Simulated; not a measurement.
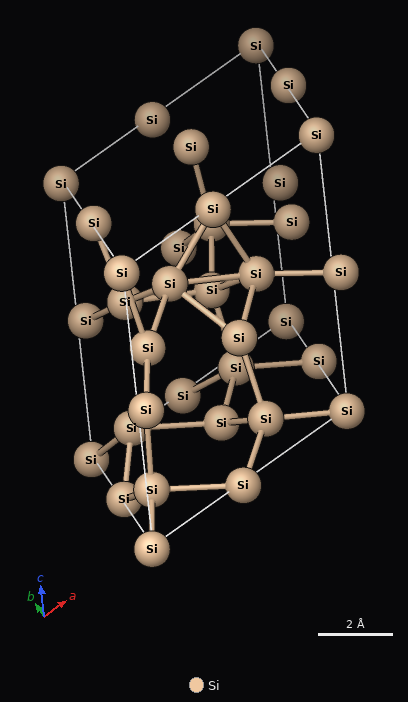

The starting structure (ball-and-stick view of the cell of the calculation, seen slightly off an axis). An atom can appear more than once, as a periodic image.

# Si: molecular dynamics (part 1 of 4)

Si (defect cell, 17 atoms in the cell), computed with DFT LDA, scalar-relativistic, plane waves, PAW, PAW set soft_1, no spin polarisation.

It belongs to a series of runs on one base structure; here: dynamics from the last frame of the run before.

### Input
```yaml
accuracy: low
crystal:
  lattice:
    - [0.0, 5.43, 5.43]
    - [5.43, 0.0, 5.43]
    - [5.43, 5.43, 0.0]
  atoms:
    - { symbol: Si, position: [-0.00965027, -0.01586549, -0.00279967] }
    - { symbol: Si, position: [0.0644359, 0.16625792, 0.11646137] }
    - { symbol: Si, position: [0.03092722, -0.03387988, 0.48555136] }
    - { symbol: Si, position: [0.10685138, 0.1189061, 0.62322962] }
    - { symbol: Si, position: [0.01863631, 0.54529289, -0.01905679] }
    - { symbol: Si, position: [0.10630118, 0.60642129, 0.17525925] }
    - { symbol: Si, position: [-0.04792687, 0.50447437, 0.53251909] }
    - { symbol: Si, position: [0.13954828, 0.60021261, 0.6173738] }
    - { symbol: Si, position: [0.4621713, -0.00105739, -0.01246265] }
    - { symbol: Si, position: [0.62745306, 0.0962769, 0.11461393] }
    - { symbol: Si, position: [0.52513696, 0.01797188, 0.48481983] }
    - { symbol: Si, position: [0.66582719, 0.12762778, 0.61027151] }
    - { symbol: Si, position: [0.50769798, 0.48254719, 0.03408623] }
    - { symbol: Si, position: [0.64215814, 0.63115889, 0.1189317] }
    - { symbol: Si, position: [0.5395952, 0.51793493, 0.48751556] }
    - { symbol: Si, position: [0.605357, 0.65405727, 0.65078056] }
    - { symbol: Si, position: [0.27187895, 0.22423004, 0.7400187] }
basis:
  ecutwfc: 420.0
kpoints:
  mp_grid: { grid: [2, 2, 2] }
hamiltonian:
  xc: lda
  pseudopotentials: { kind: paw, paw: { folder: soft_1 } }
scf:
  occupations: { method: fermi_dirac, width: 0.05 }
  lower_state_search: "off"
md:
  timestep: 2
  n_steps: 280
  ensemble: nve
  temperature: 1260.0
  initial_velocities: maxwell_boltzmann
  seed: 575831
```

Command:
```bash
dft run input.yaml --threads 1 --pin off --max-ram 3072MiB --backend cpu --events-out ev --progress --plain --runs-dir out
```

### The program's output
```
Warning: md: disabling space-group detection — thermal motion breaks the input geometry's symmetry, so no spatial operation reduces the k-mesh or symmetrises the density; time reversal is kept, so that k and −k are solved as one point where they differ and the mesh holds both, and exact exchange and, on two spinor components, a DFT+U term hold to it where the run has them: on two components no moment then forms, and a state that bears one, which a typed moment (crystal.atoms[].spin; refused beside efield: under a hybrid functional) reaches, can lie lower, under hf by electronvolts; crystal.symmetry.detect: false (a key that needs symmetry detection or time reversal refuses this as the deck is read) with time_reversal: false beside it drops time reversal too
Warning: [file] the record states the generating functional pbe (its physics header spells it `PBE`), which answers neither for hamiltonian.xc's functional nor for the lda family's — results may be inconsistent (PPs are generated against a specific XC)
Engine: dft, aarch64-unknown-linux-gnu
Pseudopotentials: kind: paw
Pseudopotential: Si, paw, valence charge 4, recommended cutoff 420 eV (normal), [file]
Functional definition: SPW92
  exchange = slater_x
  correlation = pw_c
Crystal: 17 atoms, lattice volume = 320.206 Å³
Basis set: ecut = 420 eV, 6231 PW (Γ)
Bands: 51, of which v1, the nominal top of the filled ones, is band 34 counted from 1 (33 counted from 0)
Symmetry: 1 space group operations
k-points: 8
Non-local potential: Si, projectors of the file, l = 0: 2, l = 1: 2, l = 2: 1
PAW form: soft (Blöchl's): semilocal exchange-correlation on the pseudo side does not see the compensation charge
PAW frozen core: Si, regenerated for the run's functional, and the local potential with it (the file was generated under x = pbe(κ = 0.804, μ = 0.2195149727645171), c = pbe(β = 0.06672455060314922))
PAW one-centre angular grid: Si, 110 points (default); XC on 64 Gauss nodes
Initial density: superposition of atomic densities (chi_scale 0.1, normalization cell)
Initial wavefunctions: pseudopotential atomic-orbital guess
Functional: x = slater, c = lda
SCF iter   1: F=—  HF=-10343.757923 eV  |F-HF|=—  |Δ(HF+E_count)|=         —  Δρ=4.38e-2  dr2=6.51e0  ethr=3.10e-3  ⟨swp⟩=9.5  Hψ=2406  notcnv=0  defer=14
preconditioner: auto → Kerker (q_TF=auto, 2.107 Å⁻¹)  [metal: Δε(μ)=0.031 eV  Ē_g=7.933 eV  σ=0.050 eV  W_gap=0.15  n_scr=58 (ndim 8)  ℏωp=17.1 eV  f_vac=0.000  D(μ)=4.57/eV (n_scr^D=14)]
SCF iter   2: F=—  HF=-10342.471449 eV  |F-HF|=—  |Δ(HF+E_count)|=    1.29e0  Δρ=2.61e-2  dr2=2.51e0  ethr=3.10e-3  ⟨swp⟩=1.2  Hψ=474  notcnv=0  defer=28
SCF iter   3: F=—  HF=-10341.678990 eV  |F-HF|=—  |Δ(HF+E_count)|=   7.92e-1  Δρ=3.16e-3  dr2=3.85e-2  ethr=3.10e-3  ⟨swp⟩=3.1  Hψ=732  notcnv=0  defer=28
SCF iter   4: F=—  HF=-10341.679560 eV  |F-HF|=—  |Δ(HF+E_count)|=   5.70e-4  Δρ=7.49e-4  dr2=4.66e-3  ethr=5.67e-5  ⟨swp⟩=3.5  Hψ=630  notcnv=0  defer=39
SCF iter   5: F=—  HF=-10341.679099 eV  |F-HF|=—  |Δ(HF+E_count)|=   4.61e-4  Δρ=1.57e-4  dr2=1.70e-4  ethr=6.85e-6  ⟨swp⟩=2.9  Hψ=615  notcnv=0  defer=39
SCF iter   6: F=—  HF=-10341.679097 eV  |F-HF|=—  |Δ(HF+E_count)|=   1.61e-6  Δρ=3.75e-5  dr2=1.36e-5  ethr=2.50e-7  ⟨swp⟩=2.4  Hψ=647  notcnv=0  defer=39
SCF iter   7: F=—  HF=-10341.679062 eV  |F-HF|=—  |Δ(HF+E_count)|=   3.52e-5  Δρ=1.18e-5  dr2=1.37e-6  ethr=2.00e-8  ⟨swp⟩=2.0  Hψ=604  notcnv=0  defer=39
SCF iter   8: F=—  HF=-10341.679062 eV  |F-HF|=—  |Δ(HF+E_count)|=   2.03e-7  Δρ=1.92e-6  dr2=2.67e-8  ethr=2.01e-9  ⟨swp⟩=2.5  Hψ=579  notcnv=0  defer=39
SCF iter   9: F=-10341.679062 eV  HF=-10341.679062 eV  |F-HF|=4.33e-10  |Δ(HF+E_count)|=   1.03e-9  Δρ=5.06e-7  dr2=1.48e-9  ethr=2.50e-11  ⟨swp⟩=4.6  Hψ=1288  notcnv=0
SCF 1 converged in 9 iterations: F = -10341.679062 eV  dr2 = 1.48e-9
  greatest PAW one-centre occupation: 0.706 electrons in one spin orbital (limit 2), on the Si atom at site 16 (counted from 0), in its partial waves of l = 0
md step     0: t =     0.00 fs  T =  1260.0 K  F+E_penalty+E_count = -10341.67906205 eV  E_kin = 2.605882 eV  conserved = -10339.07318047 eV  (9 SCF iters)
Initial density: handed on by an earlier stage of this run
Initial wavefunctions: those handed on with the density
iter 1 solved again at ethr=2.02e-5 eV; its pass at ethr=3.10e-3 eV (dr2=1.38e-2 eV) is discarded
SCF iter   1: F=—  HF=-10341.692383 eV  |F-HF|=—  |Δ(HF+E_count)|=         —  Δρ=1.93e-3  dr2=1.73e-2  ethr=2.02e-5  ⟨swp⟩=5.0  Hψ=2479  notcnv=0  defer=1
preconditioner: auto → Kerker (q_TF=auto, 2.107 Å⁻¹)  [metal: Δε(μ)=0.098 eV  Ē_g=7.778 eV  σ=0.050 eV  W_gap=0.45  n_scr=58 (ndim 8)  ℏωp=17.1 eV  f_vac=0.000  D(μ)=5.57/eV (n_scr^D=26)]
SCF iter   2: F=—  HF=-10341.689230 eV  |F-HF|=—  |Δ(HF+E_count)|=   3.15e-3  Δρ=1.06e-3  dr2=4.87e-3  ethr=2.02e-5  ⟨swp⟩=1.0  Hψ=408  notcnv=0
SCF iter   3: F=—  HF=-10341.688083 eV  |F-HF|=—  |Δ(HF+E_count)|=   1.15e-3  Δρ=9.08e-5  dr2=2.52e-5  ethr=7.17e-6  ⟨swp⟩=2.6  Hψ=640  notcnv=0
SCF iter   4: F=—  HF=-10341.688079 eV  |F-HF|=—  |Δ(HF+E_count)|=   4.44e-6  Δρ=2.28e-5  dr2=2.49e-6  ethr=3.71e-8  ⟨swp⟩=2.2  Hψ=687  notcnv=0
SCF iter   5: F=—  HF=-10341.688042 eV  |F-HF|=—  |Δ(HF+E_count)|=   3.67e-5  Δρ=4.99e-6  dr2=2.34e-7  ethr=3.66e-9  ⟨swp⟩=1.1  Hψ=442  notcnv=0
SCF iter   6: F=-10341.688042 eV  HF=-10341.688042 eV  |F-HF|=1.87e-9  |Δ(HF+E_count)|=   2.33e-8  Δρ=1.17e-6  dr2=7.27e-9  ethr=2.50e-11  ⟨swp⟩=3.8  Hψ=1670  notcnv=0
SCF 2 converged in 6 iterations: F = -10341.688042 eV  dr2 = 7.27e-9
  greatest PAW one-centre occupation: 0.707 electrons in one spin orbital (limit 2), on the Si atom at site 16 (counted from 0), in its partial waves of l = 0
md step     1: t =     2.00 fs  T =  1264.3 K  F+E_penalty+E_count = -10341.68804229 eV  E_kin = 2.614844 eV  conserved = -10339.07319813 eV  (6 SCF iters)
[... from here on the SCF iterations and repeated set-up lines of each step are left out, up to the last step ...]
SCF 3 converged in 6 iterations: F = -10341.678823 eV  dr2 = 7.02e-9
md step     2: t =     4.00 fs  T =  1259.9 K  F+E_penalty+E_count = -10341.67882252 eV  E_kin = 2.605681 eV  conserved = -10339.07314138 eV  (6 SCF iters)
md step     3: t =     6.00 fs  T =  1247.5 K  F+E_penalty+E_count = -10341.65308332 eV  E_kin = 2.580098 eV  conserved = -10339.07298564 eV  (7 SCF iters)
md step     4: t =     8.00 fs  T =  1228.8 K  F+E_penalty+E_count = -10341.61408276 eV  E_kin = 2.541359 eV  conserved = -10339.07272420 eV  (7 SCF iters)
md step     5: t =    10.00 fs  T =  1206.0 K  F+E_penalty+E_count = -10341.56667641 eV  E_kin = 2.494277 eV  conserved = -10339.07239946 eV  (4 SCF iters)
md step     6: t =    12.00 fs  T =  1182.1 K  F+E_penalty+E_count = -10341.51682986 eV  E_kin = 2.444766 eV  conserved = -10339.07206376 eV  (5 SCF iters)
md step     7: t =    14.00 fs  T =  1160.1 K  F+E_penalty+E_count = -10341.47094434 eV  E_kin = 2.399220 eV  conserved = -10339.07172446 eV  (4 SCF iters)
md step     8: t =    16.00 fs  T =  1143.1 K  F+E_penalty+E_count = -10341.43551022 eV  E_kin = 2.364120 eV  conserved = -10339.07139066 eV  (4 SCF iters)
md step     9: t =    18.00 fs  T =  1134.1 K  F+E_penalty+E_count = -10341.41668577 eV  E_kin = 2.345559 eV  conserved = -10339.07112628 eV  (4 SCF iters)
md step    10: t =    20.00 fs  T =  1135.4 K  F+E_penalty+E_count = -10341.41924025 eV  E_kin = 2.348216 eV  conserved = -10339.07102469 eV  (7 SCF iters)
md step    11: t =    22.00 fs  T =  1147.8 K  F+E_penalty+E_count = -10341.44510011 eV  E_kin = 2.373921 eV  conserved = -10339.07117946 eV  (4 SCF iters)
md step    12: t =    24.00 fs  T =  1170.3 K  F+E_penalty+E_count = -10341.49200468 eV  E_kin = 2.420371 eV  conserved = -10339.07163389 eV  (4 SCF iters)
md step    13: t =    26.00 fs  T =  1199.4 K  F+E_penalty+E_count = -10341.55296169 eV  E_kin = 2.480620 eV  conserved = -10339.07234130 eV  (4 SCF iters)
md step    14: t =    28.00 fs  T =  1230.0 K  F+E_penalty+E_count = -10341.61696552 eV  E_kin = 2.543779 eV  conserved = -10339.07318625 eV  (3 SCF iters)
md step    15: t =    30.00 fs  T =  1255.6 K  F+E_penalty+E_count = -10341.67076916 eV  E_kin = 2.596757 eV  conserved = -10339.07401219 eV  (3 SCF iters)
md step    16: t =    32.00 fs  T =  1270.1 K  F+E_penalty+E_count = -10341.70132913 eV  E_kin = 2.626688 eV  conserved = -10339.07464126 eV  (3 SCF iters)
md step    17: t =    34.00 fs  T =  1268.6 K  F+E_penalty+E_count = -10341.69856258 eV  E_kin = 2.623651 eV  conserved = -10339.07491134 eV  (4 SCF iters)
md step    18: t =    36.00 fs  T =  1249.0 K  F+E_penalty+E_count = -10341.65781703 eV  E_kin = 2.583083 eV  conserved = -10339.07473405 eV  (4 SCF iters)
md step    19: t =    38.00 fs  T =  1212.3 K  F+E_penalty+E_count = -10341.58127997 eV  E_kin = 2.507152 eV  conserved = -10339.07412790 eV  (4 SCF iters)
md step    20: t =    40.00 fs  T =  1162.7 K  F+E_penalty+E_count = -10341.47783717 eV  E_kin = 2.404638 eV  conserved = -10339.07319903 eV  (7 SCF iters)
md step    21: t =    42.00 fs  T =  1107.0 K  F+E_penalty+E_count = -10341.36151358 eV  E_kin = 2.289407 eV  conserved = -10339.07210682 eV  (4 SCF iters)
md step    22: t =    44.00 fs  T =  1053.1 K  F+E_penalty+E_count = -10341.24893131 eV  E_kin = 2.177883 eV  conserved = -10339.07104798 eV  (4 SCF iters)
md step    23: t =    46.00 fs  T =  1008.6 K  F+E_penalty+E_count = -10341.15618642 eV  E_kin = 2.085963 eV  conserved = -10339.07022382 eV  (4 SCF iters)
md step    24: t =    48.00 fs  T =   979.6 K  F+E_penalty+E_count = -10341.09569361 eV  E_kin = 2.025898 eV  conserved = -10339.06979578 eV  (4 SCF iters)
md step    25: t =    50.00 fs  T =   968.9 K  F+E_penalty+E_count = -10341.07369883 eV  E_kin = 2.003856 eV  conserved = -10339.06984315 eV  (3 SCF iters)
md step    26: t =    52.00 fs  T =   976.1 K  F+E_penalty+E_count = -10341.08914036 eV  E_kin = 2.018818 eV  conserved = -10339.07032264 eV  (4 SCF iters)
md step    27: t =    54.00 fs  T =   997.6 K  F+E_penalty+E_count = -10341.13434862 eV  E_kin = 2.063275 eV  conserved = -10339.07107323 eV  (4 SCF iters)
md step    28: t =    56.00 fs  T =  1027.8 K  F+E_penalty+E_count = -10341.19744291 eV  E_kin = 2.125563 eV  conserved = -10339.07188015 eV  (4 SCF iters)
md step    29: t =    58.00 fs  T =  1060.3 K  F+E_penalty+E_count = -10341.26551634 eV  E_kin = 2.192959 eV  conserved = -10339.07255751 eV  (3 SCF iters)
md step    30: t =    60.00 fs  T =  1090.1 K  F+E_penalty+E_count = -10341.32746883 eV  E_kin = 2.254472 eV  conserved = -10339.07299634 eV  (7 SCF iters)
md step    31: t =    62.00 fs  T =  1113.3 K  F+E_penalty+E_count = -10341.37575374 eV  E_kin = 2.302585 eV  conserved = -10339.07316835 eV  (3 SCF iters)
md step    32: t =    64.00 fs  T =  1128.4 K  F+E_penalty+E_count = -10341.40685620 eV  E_kin = 2.333738 eV  conserved = -10339.07311831 eV  (3 SCF iters)
md step    33: t =    66.00 fs  T =  1135.2 K  F+E_penalty+E_count = -10341.42065343 eV  E_kin = 2.347709 eV  conserved = -10339.07294470 eV  (4 SCF iters)
md step    34: t =    68.00 fs  T =  1134.4 K  F+E_penalty+E_count = -10341.41895166 eV  E_kin = 2.346179 eV  conserved = -10339.07277251 eV  (4 SCF iters)
md step    35: t =    70.00 fs  T =  1127.1 K  F+E_penalty+E_count = -10341.40369262 eV  E_kin = 2.330993 eV  conserved = -10339.07269980 eV  (4 SCF iters)
md step    36: t =    72.00 fs  T =  1113.5 K  F+E_penalty+E_count = -10341.37561662 eV  E_kin = 2.302873 eV  conserved = -10339.07274390 eV  (4 SCF iters)
md step    37: t =    74.00 fs  T =  1093.3 K  F+E_penalty+E_count = -10341.33400786 eV  E_kin = 2.261157 eV  conserved = -10339.07285045 eV  (3 SCF iters)
md step    38: t =    76.00 fs  T =  1065.9 K  F+E_penalty+E_count = -10341.27743540 eV  E_kin = 2.204500 eV  conserved = -10339.07293521 eV  (4 SCF iters)
md step    39: t =    78.00 fs  T =  1030.9 K  F+E_penalty+E_count = -10341.20495331 eV  E_kin = 2.132039 eV  conserved = -10339.07291473 eV  (4 SCF iters)
md step    40: t =    80.00 fs  T =   988.6 K  F+E_penalty+E_count = -10341.11729881 eV  E_kin = 2.044572 eV  conserved = -10339.07272674 eV  (7 SCF iters)
md step    41: t =    82.00 fs  T =   940.6 K  F+E_penalty+E_count = -10341.01775379 eV  E_kin = 1.945400 eV  conserved = -10339.07235338 eV  (3 SCF iters)
md step    42: t =    84.00 fs  T =   889.9 K  F+E_penalty+E_count = -10340.91237293 eV  E_kin = 1.840544 eV  conserved = -10339.07182911 eV  (4 SCF iters)
md step    43: t =    86.00 fs  T =   840.4 K  F+E_penalty+E_count = -10340.80940302 eV  E_kin = 1.738164 eV  conserved = -10339.07123942 eV  (3 SCF iters)
md step    44: t =    88.00 fs  T =   796.5 K  F+E_penalty+E_count = -10340.71796776 eV  E_kin = 1.647269 eV  conserved = -10339.07069857 eV  (3 SCF iters)
md step    45: t =    90.00 fs  T =   762.1 K  F+E_penalty+E_count = -10340.64637159 eV  E_kin = 1.576063 eV  conserved = -10339.07030890 eV  (3 SCF iters)
md step    46: t =    92.00 fs  T =   740.0 K  F+E_penalty+E_count = -10340.60057131 eV  E_kin = 1.530442 eV  conserved = -10339.07012918 eV  (3 SCF iters)
md step    47: t =    94.00 fs  T =   731.6 K  F+E_penalty+E_count = -10340.58329694 eV  E_kin = 1.513135 eV  conserved = -10339.07016154 eV  (4 SCF iters)
md step    48: t =    96.00 fs  T =   736.7 K  F+E_penalty+E_count = -10340.59398335 eV  E_kin = 1.523612 eV  conserved = -10339.07037095 eV  (4 SCF iters)
md step    49: t =    98.00 fs  T =   753.6 K  F+E_penalty+E_count = -10340.62927215 eV  E_kin = 1.558558 eV  conserved = -10339.07071397 eV  (3 SCF iters)
md step    50: t =   100.00 fs  T =   779.7 K  F+E_penalty+E_count = -10340.68367461 eV  E_kin = 1.612519 eV  conserved = -10339.07115555 eV  (7 SCF iters)
md step    51: t =   102.00 fs  T =   811.6 K  F+E_penalty+E_count = -10340.75013770 eV  E_kin = 1.678471 eV  conserved = -10339.07166715 eV  (3 SCF iters)
md step    52: t =   104.00 fs  T =   845.4 K  F+E_penalty+E_count = -10340.82054316 eV  E_kin = 1.748328 eV  conserved = -10339.07221479 eV  (3 SCF iters)
md step    53: t =   106.00 fs  T =   876.9 K  F+E_penalty+E_count = -10340.88631587 eV  E_kin = 1.813572 eV  conserved = -10339.07274401 eV  (3 SCF iters)
md step    54: t =   108.00 fs  T =   902.3 K  F+E_penalty+E_count = -10340.93926437 eV  E_kin = 1.866076 eV  conserved = -10339.07318787 eV  (3 SCF iters)
md step    55: t =   110.00 fs  T =   918.3 K  F+E_penalty+E_count = -10340.97261763 eV  E_kin = 1.899136 eV  conserved = -10339.07348117 eV  (4 SCF iters)
md step    56: t =   112.00 fs  T =   922.8 K  F+E_penalty+E_count = -10340.98205714 eV  E_kin = 1.908484 eV  conserved = -10339.07357334 eV  (3 SCF iters)
md step    57: t =   114.00 fs  T =   915.3 K  F+E_penalty+E_count = -10340.96648241 eV  E_kin = 1.893043 eV  conserved = -10339.07343976 eV  (3 SCF iters)
md step    58: t =   116.00 fs  T =   897.1 K  F+E_penalty+E_count = -10340.92834277 eV  E_kin = 1.855258 eV  conserved = -10339.07308507 eV  (3 SCF iters)
```

Run time: the LDA dynamics run behind this (17 atoms in its input) took 17 min on one thread of Arm Neoverse V2, with a peak memory of 0.59 GiB. The host was shared, and the program was a development build.
